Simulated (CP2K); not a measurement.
# GFN1-xTB run of AlH2O (SMILES [O][AlH2])

What is the vertical ionisation energy of AlH2O at GFN1-xTB? 

The calculation is run with CP2K 2026.2.

5 further runs of the same task are left out: 3 that didn't finish, 2 set aside as unsound or not needed.

## Step 1: The molecule

AlH2O has 4 atoms, charge 0, and is taken as a doublet. As SMILES, `[O][AlH2]`. Geometry: relaxed at PBE0-D4/def2-TZVP.

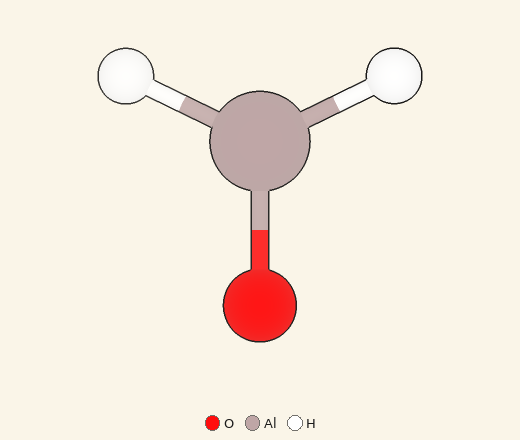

The structure, seen from a chosen angle (oxygen red, aluminium light grey, hydrogen white).

## Step 2: The energy at GFN1-xTB

run.inp reads:

```
&GLOBAL
  PROJECT_NAME run
  RUN_TYPE ENERGY
  PRINT_LEVEL MEDIUM
&END GLOBAL
&FORCE_EVAL
  METHOD Quickstep
  &DFT
    MULTIPLICITY 2
    SPIN_POLARIZED T
    &QS
      METHOD XTB
      EPS_DEFAULT 1.0E-10
      &XTB
        GFN_TYPE 1
        CHECK_ATOMIC_CHARGES F
      &END XTB
    &END QS
    &POISSON
      PERIODIC NONE
      POISSON_SOLVER ANALYTIC
    &END POISSON
    &SCF
      SCF_GUESS ATOMIC
      EPS_SCF 1.0E-07
      MAX_SCF 150
      &DIAGONALIZATION
        ALGORITHM STANDARD
      &END DIAGONALIZATION
      &MIXING
        METHOD BROYDEN_MIXING
        ALPHA 0.4
        NBUFFER 8
      &END MIXING
    &END SCF
    &PRINT
      &MOMENTS
        PERIODIC F
        REFERENCE COM
        MAX_MOMENT 1
      &END MOMENTS
      &MO ON
        ENERGIES T
        OCCUPATION_NUMBERS T
        NDIGITS 6
        &EACH
          QS_SCF 0
        &END EACH
        ADD_LAST NUMERIC
      &END MO
      &HIRSHFELD OFF
      &END HIRSHFELD
    &END PRINT
  &END DFT
  &SUBSYS
    &CELL
      ABC 14.3 14 14.5
      PERIODIC NONE
    &END CELL
    &COORD
      UNIT bohr
      O      0.1182969    -1.6181725     2.6482622
      Al     0.0213539     0.0565028    -0.1519340
      H     -2.1724292    -0.6818132    -2.0333453
      H      2.1374692     2.1293434    -0.5013443
    &END COORD
    &TOPOLOGY
      &CENTER_COORDINATES
      &END CENTER_COORDINATES
    &END TOPOLOGY
  &END SUBSYS
&END FORCE_EVAL
```

Run with:

```console
$ OMP_NUM_THREADS=1 cp2k.psmp -i run.inp > run.out 2>&1
```

What it wrote:

```text
CP2K| version string:                                       CP2K version 2026.2
[...]
 GLOBAL| Method name                                                        CP2K
[...]
 GLOBAL| Run type                                                         ENERGY
[...]
                             - Atoms:                                          4
[...]
                             - Spherical basis functions:                     17
[...]
 Number of electrons:                                                          6
[...]
     1 NoMix/Diag. 0.40E+00    0.0     0.89923774        -6.6171024914 -6.62E+00
[...]
    34 Broy./Diag. 0.40E+00    0.0     0.00000003        -6.9947444024  1.92E-07
  *** SCF run converged in    34 steps ***
[...]
 TB_DIPOLE| Moment [Debye]         -0.12215058       2.10985270      -3.52787129
 TB_DIPOLE| Derivative [a.u.]       0.00000000       0.00000000       0.00000000
[...]
 ENERGY| Total FORCE_EVAL ( QS ) energy [hartree]             -6.994744402403303
[...]
```

Run time: 0.28 s. Hardware: 1 thread of Arm Neoverse V2, shared host.

## Step 3: The singlet cation at the same level

calc.inp reads:

```
&FORCE_EVAL
  METHOD Quickstep
  &DFT
    CHARGE 1
    &QS
      METHOD XTB
      EPS_DEFAULT 1.0E-10
      &XTB
        GFN_TYPE 1
        CHECK_ATOMIC_CHARGES F
      &END
    &END
    &POISSON
      PERIODIC NONE
      POISSON_SOLVER ANALYTIC
    &END
    &SCF
      SCF_GUESS ATOMIC
      EPS_SCF 1.0E-07
      MAX_SCF 150
      &DIAGONALIZATION
        ALGORITHM STANDARD
      &END
      &MIXING
        METHOD BROYDEN_MIXING
        ALPHA 0.4
        NBUFFER 8
      &END
    &END
    &PRINT
      &MOMENTS
        PERIODIC F
        REFERENCE COM
        MAX_MOMENT 1
      &END
      &MO ON
        ENERGIES T
        OCCUPATION_NUMBERS T
        NDIGITS 6
        &EACH
          QS_SCF 0
        &END
        ADD_LAST NUMERIC
      &END
      &HIRSHFELD OFF
      &END
    &END
  &END
  &SUBSYS
    &CELL
      ABC 14.3 14 14.5
      PERIODIC NONE
    &END
    &COORD
      UNIT bohr
      O      0.1182969    -1.6181725     2.6482622
      Al     0.0213539     0.0565028    -0.1519340
      H     -2.1724292    -0.6818132    -2.0333453
      H      2.1374692     2.1293434    -0.5013443
    &END
    &TOPOLOGY
      &CENTER_COORDINATES
      &END
    &END
  &END
&END
&GLOBAL
  PROJECT_NAME calc
  RUN_TYPE ENERGY
  PRINT_LEVEL MEDIUM
&END
```

Run with:

```console
$ OMP_NUM_THREADS=1 cp2k.psmp calc.inp > calc.out
```

What it wrote:

```text
CP2K| version string:                                       CP2K version 2026.2
[...]
 GLOBAL| Method name                                                        CP2K
[...]
 GLOBAL| Run type                                                         ENERGY
[...]
                             - Atoms:                                          4
[...]
                             - Spherical basis functions:                     17
[...]
 Number of electrons:                                                         10
[...]
     1 NoMix/Diag. 0.40E+00    0.0     1.82797587        -5.8840854942 -5.88E+00
[...]
    40 Broy./Diag. 0.40E+00    0.0     0.00000008        -6.3957696752  1.86E-07
  *** SCF run converged in    40 steps ***
[...]
 TB_DIPOLE| Moment [Debye]         -0.20591101       3.55087702      -5.93712379
 TB_DIPOLE| Derivative [a.u.]       0.00000000       0.00000000       0.00000000
[...]
 ENERGY| Total FORCE_EVAL ( QS ) energy [hartree]             -6.395769675224324
[...]
```

It took 0.26 s on 1 thread of Arm Neoverse V2, shared host.

## Step 4: Outcome

Level: GFN1-xTB.

| quantity | value |
| --- | --- |
| doublet AlH2O: total energy | -6.99474 Eh |
| doublet AlH2O: dipole moment (from atomic charges alone) | 4.11 D |
| doublet AlH2O: HOMO energy (highest over α and β) | -12.59 eV |
| doublet AlH2O: dispersion energy | -1.31 kJ/mol |
| singlet cation: total energy | -6.39577 Eh |
| singlet cation: HOMO energy | -20.52 eV |
| singlet cation: dispersion energy | -1.31 kJ/mol |
| vertical ionisation energy (to the singlet cation) | 16.299 eV |

What this shows: Removing an electron at fixed nuclei costs 16.30 eV (376 kcal/mol). Only the singlet of the ionised species was computed; a triplet could lie lower. xTB total energies overstate such differences by several eV unless an empirical shift is taken off; none is applied here. The dipole (doublet AlH2O) comes from point charges on the atoms alone, without atomic dipoles, so it is partial.
